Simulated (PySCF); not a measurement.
Consider C3LaN3.

The calculation's input:

```
mol = gto.M(atom='''
La     0.00000    -0.00000    -0.00000
N      2.33305    -0.00002    -0.00000
C      3.52004    -0.00003    -0.00000
N     -1.16651     2.02049     0.00000
C     -1.75999     3.04846     0.00000
N     -1.16654    -2.02047     0.00000
C     -1.76005    -3.04843     0.00000''',
    basis={'La': 'lcecp-1-SVP', 'N': 'def2-SVP', 'C': 'def2-SVP'},
    ecp={'La': 'lcecp-1-SVP'},
    charge=0, spin=0)
mf = dft.RKS(mol, xc='PBE0')
mf.grids.atom_grid = (75, 302)  # f atoms: at least (60, 302), unpruned
mf = mf.density_fit()  # La AutoAux, N def2-universal-JKFIT, C def2-universal-JKFIT
mf.conv_tol = 1e-09; mf.max_cycle = 55
mf.kernel(dm0)
```

Launched as:

```sh
OMP_NUM_THREADS=2 python run.py
```

Core potentials replace the inner electrons of La.

All numbers below come from RKS PBE0, La lcecp-1-SVP with ECP46, N def2-SVP, C def2-SVP; non-relativistic Hamiltonian with scalar-relativistic core potentials where named; density fitting (PySCF).

> Predict the electron density and electron localisation function between the atoms.

C–N (1.19 Å): ρ is about 3.4 e/Å³ halfway; the ELF peaks at about 0.90 between the atoms (a multiple bond).
La–N (2.33 Å): the density is about 0.53 e/Å³ at the midpoint; the ELF peaks at about 0.90 in the valence shell of N, 0.6 Å from its nucleus, and drops to about 0.25 between the two atoms (a largely ionic contact).

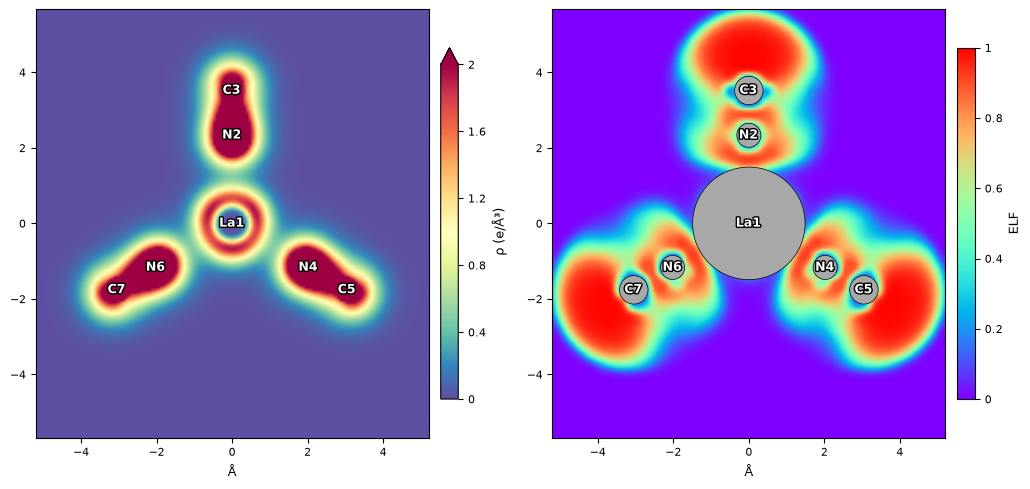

Computed electron density and electron localisation function on the molecular plane, in this order. Grey discs cover the atomic cores in the ELF map. 

Time and hardware: the PySCF run behind this (7 atoms in its input) took 18 s of wall time on 2 threads of Arm Neoverse V2. The host was shared with other jobs.
